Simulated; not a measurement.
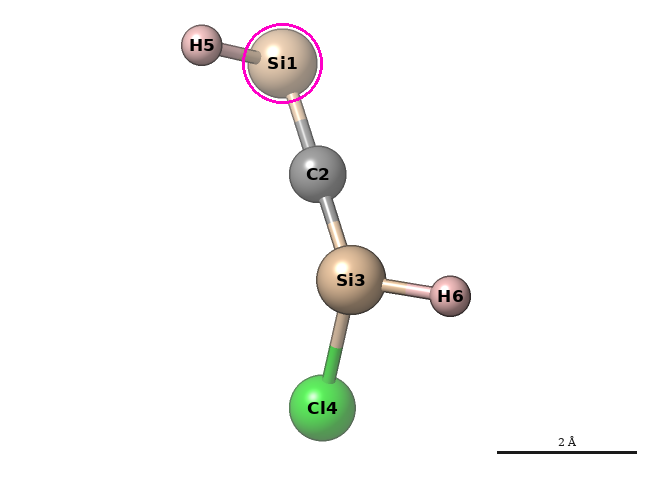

Orthographic view. Atoms fade into the background with distance from the viewer. State: charge −1, singlet. The geometry was computed by an optimisation with PBE-D4/def2-SVPD. No frequency run is at hand to confirm it as a minimum.

### Which atoms are bonded to the circled atom?

The circled atom is Si1; it is bonded to C2, H5.

### What is the shortest path along bonds from the circled atom to H6?

Si1–C2–Si3–H6, 3 bonds; through space the two are 4.42 Å apart.

### Of Si1 and H5, which is nearer the viewer?

H5; the bond to Si1 points away from the viewer, so it looks shorter than its 1.56 Å.

### Which two atoms are farthest apart in space?

Cl4 and H5, 5.62 Å.

A run of the calculation behind this (6 atoms in its input) took 30 s of wall time on 2 threads of Arm Neoverse V2. The host was shared, so the time is rough. The program was a development build.
